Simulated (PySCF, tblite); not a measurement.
# P₂H₄: changes of charge

Aim: compute the changes of charge of P₂H₄ (`PP`).

Programs: tblite 0.8.0 and PySCF 2.14.0, with routines of our own; each step states its level. All values are computed. Atoms count from 0.

## (1) The starting structure

6 atoms, charge 0, multiplicity 1; geometry from: start built from the parent or by distance geometry.

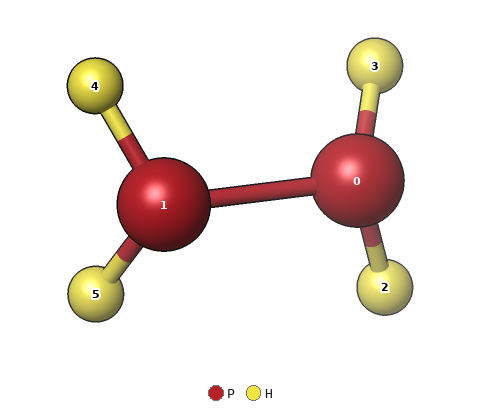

The starting geometry (phosphorus red, hydrogen yellow).

## (2) Geometry optimisation with GFN2-xTB

What the job is given:

```
{"job": {"kind": "relax", "xc": "GFN2-xTB", "basis": "xTB"}, "charge": 0, "multiplicity": 1}
P     -1.082800    -0.123500     0.452000
P      1.073600     0.079800     0.422200
H     -1.631400     1.136300    -0.036500
H     -1.558800    -1.164700    -0.430900
H      1.726300    -1.119400    -0.047200
H      1.479200     1.195500    -0.402800
```

Run with:

```sh
$ OMP_NUM_THREADS=1 python redox_run.py task.json out
```

This one command runs all jobs of the session in turn.

The log of the run:

```text
step      E/eV     max force
  0    -191.09714    1.379
  1    -191.23080    1.281
  2    -191.87569    1.140
  3    -191.91339    0.798
  4    -191.97208    0.563
  5    -191.99051    0.536
  6    -192.03861    0.691
  7    -192.06141    0.619
  8    -192.12113    0.665
  9    -192.15700    0.439
 10    -192.16580    0.196
 11    -192.16801    0.125
 12    -192.16905    0.119
 13    -192.17088    0.150
 14    -192.17387    0.234
 15    -192.17801    0.273
 16    -192.18262    0.234
 17    -192.18707    0.180
 18    -192.19138    0.225
 19    -192.19805    0.298
 20    -192.21131    0.315
 21    -192.22657    0.369
 22    -192.24036    0.531
 23    -192.24882    0.454
 24    -192.26128    0.338
 25    -192.27525    0.403
 26    -192.28393    0.325
 27    -192.28903    0.215
 28    -192.29216    0.178
 29    -192.29444    0.172
 30    -192.29712    0.180
 31    -192.29923    0.205
 32    -192.30315    0.226
 33    -192.30752    0.270
 34    -192.31634    0.242
 35    -192.32095    0.337
 36    -192.31903    0.601
 37    -192.33022    0.212
 38    -192.33714    0.213
 39    -192.31751    0.831
 40    -192.34625    0.266
 41    -192.35043    0.326
 42    -192.35374    0.551
 43    -192.35664    0.433
 44    -192.35876    0.395
 45    -192.36897    0.261
 46    -192.37478    0.262
 47    -192.38326    0.412
 48    -192.38907    0.286
 49    -192.39738    0.255
 50    -192.40307    0.228
 51    -192.41059    0.218
 52    -192.41592    0.254
 53    -192.41579    0.367
 54    -192.42030    0.086
 55    -192.42097    0.074
 56    -192.42159    0.051
 57    -192.42170    0.031
 58    -192.42175    0.012
 59    -192.42176    0.015
 60    -192.42178    0.015
 61    -192.42180    0.011
 62    -192.42181    0.008
```

The steps of the relaxation: (not every step is listed)

| step | energy from step 0 (eV) | largest force (eV/Å) |
| --- | --- | --- |
| 0 | 0.0000 | 1.3789 |
| 1 | -0.1337 | 1.2814 |
| 2 | -0.7785 | 1.1395 |
| 3 | -0.8162 | 0.7981 |
| 4 | -0.8749 | 0.5631 |
| 5 | -0.8934 | 0.5363 |
| 6 | -0.9415 | 0.6914 |
| 7 | -0.9643 | 0.6192 |
| 8 | -1.0240 | 0.6652 |
| 12 | -1.0719 | 0.1194 |
| 16 | -1.0855 | 0.2337 |
| 20 | -1.1142 | 0.3149 |
| 24 | -1.1641 | 0.3379 |
| 28 | -1.1950 | 0.1778 |
| 32 | -1.2060 | 0.2261 |
| 36 | -1.2219 | 0.6010 |
| 40 | -1.2491 | 0.2662 |
| 44 | -1.2616 | 0.3951 |
| 48 | -1.2919 | 0.2860 |
| 52 | -1.3188 | 0.2540 |
| 56 | -1.3245 | 0.0512 |
| 57 | -1.3246 | 0.0314 |
| 58 | -1.3246 | 0.0117 |
| 59 | -1.3246 | 0.0154 |
| 60 | -1.3246 | 0.0146 |
| 61 | -1.3247 | 0.0106 |
| 62 | -1.3247 | 0.0077 |

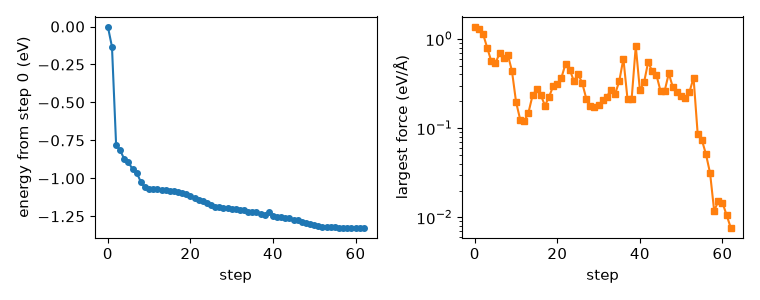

Energy and force, step by step.

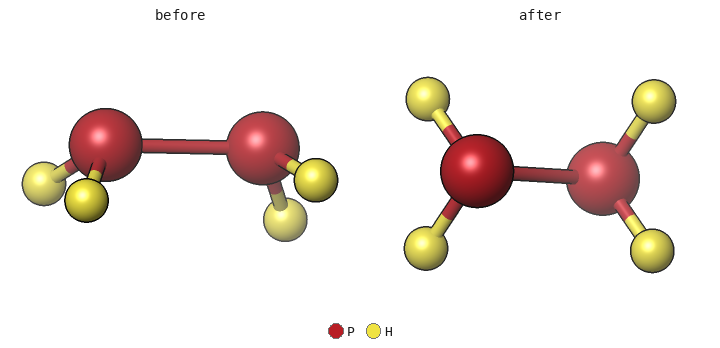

The geometry before (left) and after (right).

Close pairs (by a distance rule), those that changed most:

| bond | before (Å) | after (Å) | change (Å) |
| --- | --- | --- | --- |
| P0–H2 | 1.458 | 1.395 | -0.063 |
| P0–H3 | 1.446 | 1.395 | -0.050 |
| P1–H5 | 1.446 | 1.395 | -0.050 |
| P1–H4 | 1.444 | 1.396 | -0.048 |
| P0–P1 | 2.166 | 2.153 | -0.013 |

The next job starts from the end point, and lists it.

## (3) Vibrational analysis with GFN2-xTB

What the job is given:

```
{"job": {"kind": "ir", "xc": "GFN2-xTB", "basis": "xTB"}, "charge": 0, "multiplicity": 1}
P     -0.929389    -0.540664     0.001475
P      0.931628     0.542447    -0.015396
H     -1.486666     0.248030     1.008722
H     -1.505035     0.244335    -0.998111
H      1.505990    -0.245109     0.983337
H      1.489718    -0.245058    -1.023177
```

The log of the run:

```text
mode    cm-1     km/mol
  1     179.0     16.93
  2     516.4      0.00
  3     627.2      4.00
  4     646.2      6.05
  5     873.8      0.00
  6     885.4      0.00
  7    1108.6      0.00
  8    1133.5     18.29
  9    2224.2      0.05
 10    2256.5    124.80
 11    2301.8      0.71
 12    2314.0    228.25
ZPE 90.118  H(298)-E 103.320  G(298)-E 23.947 kJ/mol  S 266.22 J/(mol K)
```

Which atoms move in the most intense modes:

| cm⁻¹ | km/mol | atoms |
| --- | --- | --- |
| 179 | 16.9 | H3 24 %, H2 24 %, H5 24 %, H4 24 % |
| 627 | 4.0 | H3 25 %, H4 25 %, H5 25 %, H2 25 % |
| 646 | 6.0 | H5 24 %, H2 24 %, H3 24 %, H4 23 % |
| 1134 | 18.3 | H5 24 %, H4 24 %, H3 24 %, H2 24 % |
| 2256 | 124.8 | H2 26 %, H3 25 %, H4 24 %, H5 23 % |
| 2302 | 0.7 | H5 27 %, H4 26 %, H3 22 %, H2 21 % |
| 2314 | 228.2 | H3 27 %, H2 27 %, H5 22 %, H4 21 % |

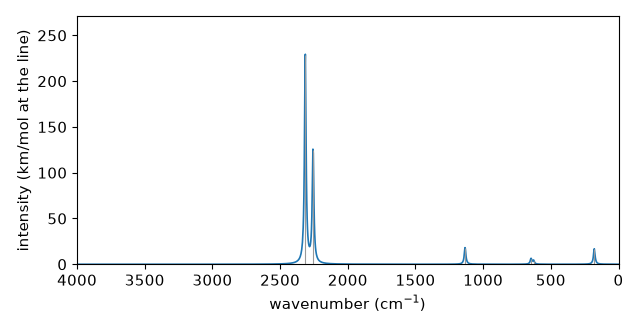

The infrared spectrum from these modes, unscaled. Lines are broadened to a width of 14 cm⁻¹ (Lorentzian).

## (4) Geometry optimisation at PBE0-D3(BJ)/def2-SVP

Settings changed since step 3:

```diff
@@ -1,2 +1,2 @@
-{"job": {"kind": "ir", "xc": "GFN2-xTB", "basis": "xTB"}, "charge": 0, "multiplicity": 1}
+{"job": {"xc": "PBE0", "basis": "def2-SVP", "d3": "d3bj", "grid": 1, "kind": "geom"}, "charge": 0, "multiplicity": 1}
 P     -0.929389    -0.540664     0.001475
```

The log of the run:

```text
step   0  E = -684.61743306  max force = 0.027980
step   1  E = -684.62139863  max force = 0.004945
step   2  E = -684.62152201  max force = 0.000395
step   3  E = -684.62152233  max force = 0.000040
optimisation converged
```

Wall time 4.2 s (1 thread of Intel Xeon Platinum 8259CL at 2.50GHz, shared host).

Step by step:

| step | energy from step 0 (eV) | largest force component (eV/Å) |
| --- | --- | --- |
| 0 | 0.0000 | 1.4388 |
| 1 | -0.1079 | 0.2543 |
| 2 | -0.1113 | 0.0203 |
| 3 | -0.1113 | 0.0021 |

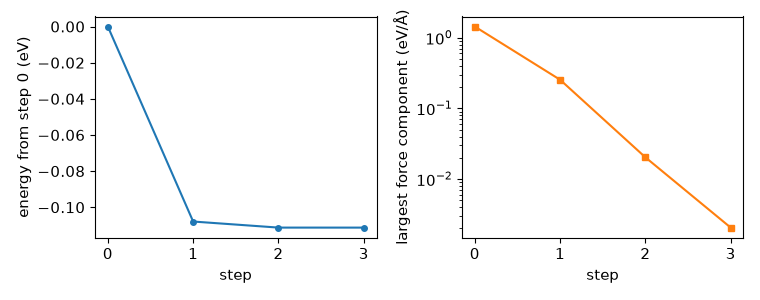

Energy and force, step by step.

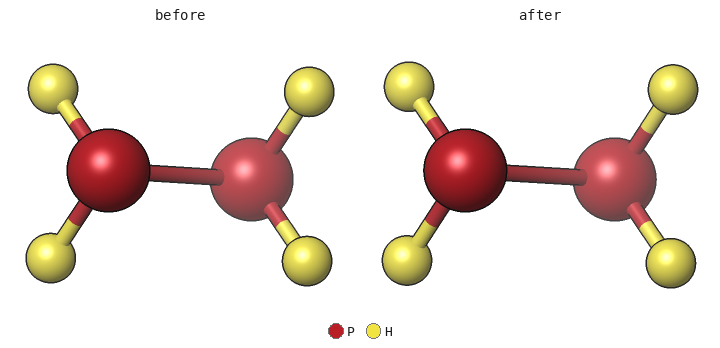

The geometry before (left) and after (right).

Close pairs (by a distance rule), those that changed most:

| bond | before (Å) | after (Å) | change (Å) |
| --- | --- | --- | --- |
| P0–P1 | 2.153 | 2.246 | +0.093 |
| P0–H3 | 1.395 | 1.430 | +0.035 |
| P0–H2 | 1.395 | 1.430 | +0.035 |
| P1–H5 | 1.395 | 1.430 | +0.035 |
| P1–H4 | 1.396 | 1.430 | +0.035 |

The next job starts from the end point, and lists it.

| at the end point | value |
| --- | --- |
| point group (found at 0.08 Å tolerance) | C2h |
| rotational constants (GHz, main isotopes) | 63.735, 5.745, 5.704 |
| dipole moment (D) | 0.00 |

## (5) Harmonic vibrations (P2H4): PBE0-D3(BJ)/def2-SVP

What the job is given:

```
{"job": {"xc": "PBE0", "basis": "def2-SVP", "d3": "d3bj", "grid": 2, "kind": "hessian"}, "charge": 0, "multiplicity": 1}
P     -0.969503    -0.563542     0.003886
P      0.972525     0.564858    -0.017972
H     -1.530741     0.250432     1.037595
H     -1.550884     0.245759    -1.022336
H      1.554206    -0.244869     1.007748
H      1.533436    -0.248709    -1.052179
```

The log of the run:

```text
coarse grid: 5728 points
cycle   1  E = -684.5462185269  dE = -1.636e-01  |g| = 7.342e-02  |ddm| = 2.096e+00
cycle   2  E = -684.5481772416  dE = -1.959e-03  |g| = 3.633e-02  |ddm| = 2.517e-01
cycle   3  E = -684.5486371090  dE = -4.599e-04  |g| = 8.098e-03  |ddm| = 8.728e-02
cycle   4  E = -684.5486566727  dE = -1.956e-05  |g| = 2.519e-03  |ddm| = 1.842e-02
cycle   5  E = -684.5486589333  dE = -2.261e-06  |g| = 3.040e-04  |ddm| = 4.142e-03
final grid: 45344 points
cycle   6  E = -684.6215380833  dE = -6.454e-06  |g| = 1.724e-03  |ddm| = 2.026e-02
cycle   7  E = -684.6215385768  dE = -4.935e-07  |g| = 1.287e-03  |ddm| = 6.004e-03
cycle   8  E = -684.6215391220  dE = -5.453e-07  |g| = 1.167e-04  |ddm| = 2.656e-03
cycle   9  E = -684.6215391273  dE = -5.217e-09  |g| = 2.016e-05  |ddm| = 1.967e-04
cycle  10  E = -684.6215391274  dE = -1.623e-10  |g| = 1.494e-06  |ddm| = 4.098e-05
cycle  11  E = -684.6215391274  dE = -3.411e-12  |g| = 2.725e-07  |ddm| = 2.662e-06
converged SCF energy = -684.6215391274

mode    cm-1
  1     115.9
  2     446.1
  3     626.3
  4     639.3
  5     867.9
  6     919.7
  7    1084.1
  8    1092.8
  9    2389.6
 10    2397.5
 11    2401.3
 12    2414.5
ZPE 92.081  H(298)-E 105.729  G(298)-E 25.002 kJ/mol  S 270.76 J/(mol K)
```

It took 23 s on 1 thread of Intel Xeon Platinum 8259CL at 2.50GHz, shared host; peak memory 0.75 GiB.

Zero-point energy 92.08 kJ/mol (xTB gave 90.12).

## (6) Single point (P₂H₄): B3LYP-D3(BJ)/ma-def2-TZVP

Geometry: PBE0-D3(BJ)/def2-SVP.

What the job is given:

```
{"job": {"kind": "sp", "xc": "B3LYP", "basis": "ma-def2-TZVP", "d3": "d3bj", "grid": 2}, "charge": 0, "multiplicity": 1}
P     -0.969503    -0.563542     0.003886
P      0.972525     0.564858    -0.017972
H     -1.530741     0.250432     1.037595
H     -1.550884     0.245759    -1.022336
H      1.554206    -0.244869     1.007748
H      1.533436    -0.248709    -1.052179
```

The log of the run:

```text
coarse grid: 5728 points
cycle   1  E = -685.1734013438  dE = -1.483e-01  |g| = 1.367e-01  |ddm| = 1.589e+00
cycle   2  E = -685.1759119141  dE = -2.511e-03  |g| = 5.775e-02  |ddm| = 2.342e-01
cycle   3  E = -685.1768478123  dE = -9.359e-04  |g| = 3.108e-02  |ddm| = 1.165e-01
cycle   4  E = -685.1771022142  dE = -2.544e-04  |g| = 3.569e-03  |ddm| = 3.514e-02
cycle   5  E = -685.1771056621  dE = -3.448e-06  |g| = 1.362e-03  |ddm| = 3.912e-03
final grid: 45344 points
cycle   6  E = -685.1713449176  dE = -4.290e-06  |g| = 1.527e-03  |ddm| = 9.339e-03
cycle   7  E = -685.1713450349  dE = -1.173e-07  |g| = 1.127e-03  |ddm| = 1.867e-03
cycle   8  E = -685.1713453948  dE = -3.599e-07  |g| = 2.164e-04  |ddm| = 1.025e-03
cycle   9  E = -685.1713454065  dE = -1.169e-08  |g| = 1.728e-05  |ddm| = 2.104e-04
cycle  10  E = -685.1713454066  dE = -7.981e-11  |g| = 5.349e-06  |ddm| = 3.045e-05
converged SCF energy = -685.1713454066
```

Run time: 1.9 s. Hardware: 1 thread of Intel Xeon Platinum 8259CL at 2.50GHz, shared host.

## (7) Single point (P₂H₄+ (doublet)): B3LYP-D3(BJ)/ma-def2-TZVP

Geometry: PBE0-D3(BJ)/def2-SVP, that of another charge or spin state.

What the job is given:

```
{"job": {"kind": "sp", "xc": "B3LYP", "basis": "ma-def2-TZVP", "d3": "d3bj", "grid": 2}, "charge": 1, "multiplicity": 2}
P     -0.969503    -0.563542     0.003886
P      0.972525     0.564858    -0.017972
H     -1.530741     0.250432     1.037595
H     -1.550884     0.245759    -1.022336
H      1.554206    -0.244869     1.007748
H      1.533436    -0.248709    -1.052179
```

The log of the run:

```text
final grid: 45344 points
cycle   1  E = -684.8258924958  dE = -1.362e-02  |g| = 1.438e-01  |ddm| = 4.431e-01
cycle   2  E = -684.8287211006  dE = -2.829e-03  |g| = 1.316e-01  |ddm| = 3.129e-01
cycle   3  E = -684.8376362713  dE = -8.915e-03  |g| = 8.222e-03  |ddm| = 1.349e-01
cycle   4  E = -684.8376834568  dE = -4.719e-05  |g| = 2.691e-03  |ddm| = 9.510e-03
cycle   5  E = -684.8376926957  dE = -9.239e-06  |g| = 7.825e-04  |ddm| = 4.421e-03
cycle   6  E = -684.8376942563  dE = -1.561e-06  |g| = 1.920e-04  |ddm| = 2.450e-03
cycle   7  E = -684.8376943512  dE = -9.490e-08  |g| = 6.318e-05  |ddm| = 5.838e-04
cycle   8  E = -684.8376943576  dE = -6.409e-09  |g| = 5.485e-05  |ddm| = 1.904e-04
converged SCF energy = -684.8376943576
```

Run time: 3.2 s. Hardware: 1 thread of Intel Xeon Platinum 8259CL at 2.50GHz, shared host.

## (8) Geometry optimisation with GFN2-xTB

This step treats P2H4+ (doublet), labelled `P[PH2+]` (the label fixes atoms and charge, not where charge and spin sit).

What the job is given:

```
{"job": {"kind": "relax", "xc": "GFN2-xTB", "basis": "xTB"}, "charge": 1, "multiplicity": 2}
P     -0.953300    -0.569700    -0.001400
P      0.961800     0.573500    -0.041000
H     -1.513300     0.242800     1.040800
H     -1.553400     0.260400    -1.042900
H      1.551000    -0.248700     1.019100
H      1.522400    -0.250400    -1.061000
```

The log of the run:

```text
step      E/eV     max force
  0    -178.60795    2.820
  1    -178.83460    1.894
  2    -178.99989    0.767
  3    -179.01968    0.491
  4    -179.05533    0.388
  5    -179.07308    0.367
  6    -179.07937    0.185
  7    -179.08138    0.095
  8    -179.08211    0.086
  9    -179.08320    0.112
 10    -179.08478    0.137
 11    -179.08596    0.087
 12    -179.08629    0.024
 13    -179.08632    0.003
```

Relaxation path:

| step | energy from step 0 (eV) | largest force (eV/Å) |
| --- | --- | --- |
| 0 | 0.0000 | 2.8201 |
| 1 | -0.2267 | 1.8936 |
| 2 | -0.3919 | 0.7669 |
| 3 | -0.4117 | 0.4910 |
| 4 | -0.4474 | 0.3884 |
| 5 | -0.4651 | 0.3668 |
| 6 | -0.4714 | 0.1849 |
| 7 | -0.4734 | 0.0954 |
| 8 | -0.4742 | 0.0861 |
| 9 | -0.4753 | 0.1123 |
| 10 | -0.4768 | 0.1375 |
| 11 | -0.4780 | 0.0870 |
| 12 | -0.4783 | 0.0240 |
| 13 | -0.4784 | 0.0032 |

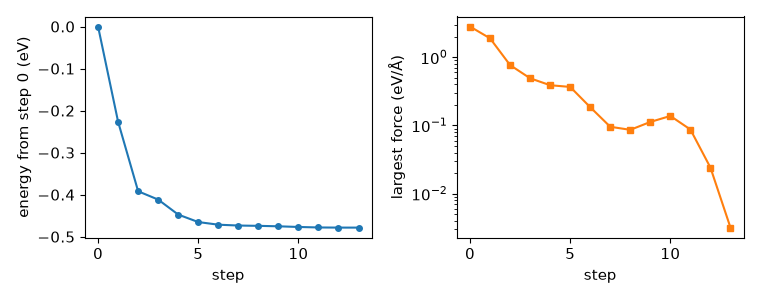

Energy and largest force along the relaxation.

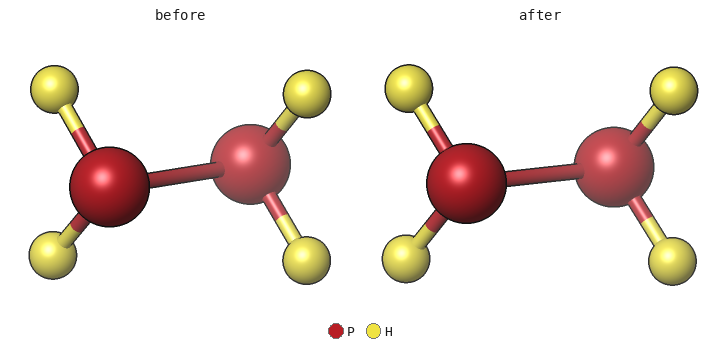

Before and after, at one scale.

Close pairs (by a distance rule), those that changed most:

| bond | before (Å) | after (Å) | change (Å) |
| --- | --- | --- | --- |
| P0–P1 | 2.231 | 2.125 | -0.106 |
| P1–H4 | 1.465 | 1.398 | -0.068 |
| P0–H3 | 1.461 | 1.398 | -0.063 |
| P0–H2 | 1.435 | 1.398 | -0.038 |
| P1–H5 | 1.426 | 1.398 | -0.028 |

The next job starts from the end point, and lists it.

## (9) Harmonic vibrations with GFN2-xTB

What the job is given:

```
{"job": {"kind": "ir", "xc": "GFN2-xTB", "basis": "xTB"}, "charge": 1, "multiplicity": 2}
P     -0.972972    -0.418299    -0.006802
P      0.978892     0.421953    -0.028386
H     -1.600720     0.209255     1.072835
H     -1.630347     0.218913    -1.062849
H      1.628289    -0.207402     1.037293
H      1.612142    -0.216510    -1.098498
```

The log of the run:

```text
mode    cm-1     km/mol
  1     234.1     17.11
  2     350.0    111.80
  3     472.8     17.75
  4     502.4      0.00
  5     666.6      0.00
  6     778.4      0.00
  7     987.0      0.04
  8     988.9    145.66
  9    2246.3      0.52
 10    2248.2     37.01
 11    2304.2      0.02
 12    2313.5     26.32
ZPE 84.291  H(298)-E 98.480  G(298)-E 16.173 kJ/mol  S 276.06 J/(mol K)
```

Which atoms move in the most intense modes:

| cm⁻¹ | km/mol | atoms |
| --- | --- | --- |
| 234 | 17.1 | H3 24 %, H5 24 %, H2 24 %, H4 24 % |
| 350 | 111.8 | H5 24 %, H3 24 %, H2 24 %, H4 23 % |
| 473 | 17.8 | H2 25 %, H4 25 %, H3 25 %, H5 25 % |
| 989 | 145.7 | H4 25 %, H5 25 %, H2 23 %, H3 23 % |
| 2246 | 0.5 | H5 31 %, H4 30 %, H2 19 %, H3 19 % |
| 2248 | 37.0 | H2 30 %, H3 30 %, H5 19 %, H4 18 % |
| 2314 | 26.3 | H2 25 %, H3 25 %, H4 23 %, H5 22 % |

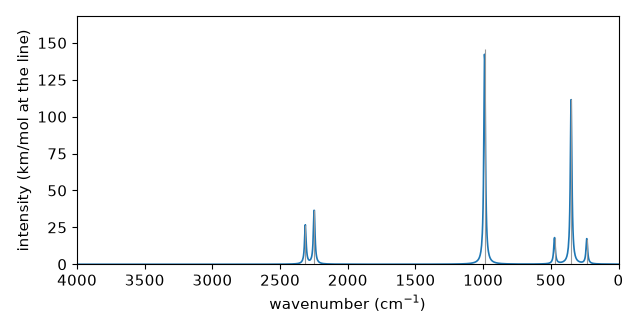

The infrared spectrum from these modes, unscaled. Lines are broadened to a width of 14 cm⁻¹ (Lorentzian).

## (10) Relaxing the molecule at PBE0-D3(BJ)/def2-SVP

This step treats P2H4+ (doublet), labelled `P[PH2+]` (the label fixes atoms and charge, not where charge and spin sit).

Settings changed since step 9:

```diff
@@ -1,2 +1,2 @@
-{"job": {"kind": "ir", "xc": "GFN2-xTB", "basis": "xTB"}, "charge": 1, "multiplicity": 2}
+{"job": {"xc": "PBE0", "basis": "def2-SVP", "d3": "d3bj", "grid": 1, "kind": "geom"}, "charge": 1, "multiplicity": 2}
 P     -0.972972    -0.418299    -0.006802
```

The log of the run:

```text
step   0  E = -684.30208560  max force = 0.010180
step   1  E = -684.30351899  max force = 0.002605
step   2  E = -684.30358205  max force = 0.000197
step   3  E = -684.30358382  max force = 0.000096
optimisation converged
```

Run time: 6.3 s. Hardware: 1 thread of Intel Xeon Platinum 8259CL at 2.50GHz, shared host.

Along the way:

| step | energy from step 0 (eV) | largest force component (eV/Å) |
| --- | --- | --- |
| 0 | 0.0000 | 0.5235 |
| 1 | -0.0390 | 0.1340 |
| 2 | -0.0407 | 0.0101 |
| 3 | -0.0408 | 0.0049 |

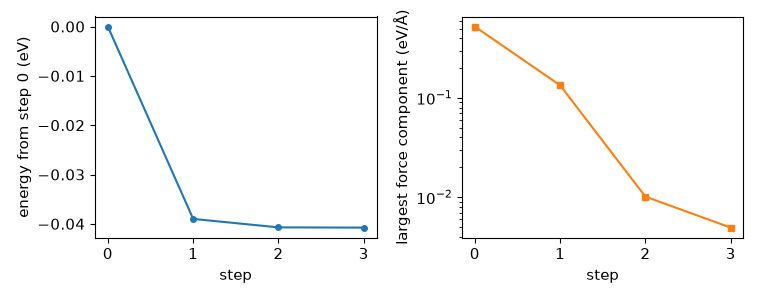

Energy and force, step by step.

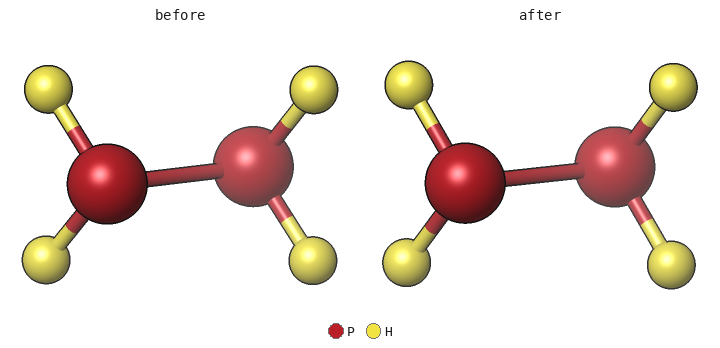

The geometry before (left) and after (right).

Close pairs (by a distance rule), those that changed most:

| bond | before (Å) | after (Å) | change (Å) |
| --- | --- | --- | --- |
| P0–H3 | 1.398 | 1.420 | +0.022 |
| P0–H2 | 1.398 | 1.420 | +0.022 |
| P1–H4 | 1.398 | 1.420 | +0.022 |
| P1–H5 | 1.398 | 1.420 | +0.022 |
| P0–P1 | 2.125 | 2.142 | +0.016 |

The next job starts from the end point, and lists it.

| at the end point | value |
| --- | --- |
| point group (found at 0.08 Å tolerance) | C2h |
| rotational constants (GHz, main isotopes) | 68.171, 6.191, 6.004 |
| ⟨S²⟩ | 0.760 |

[end of part 1 of 3]
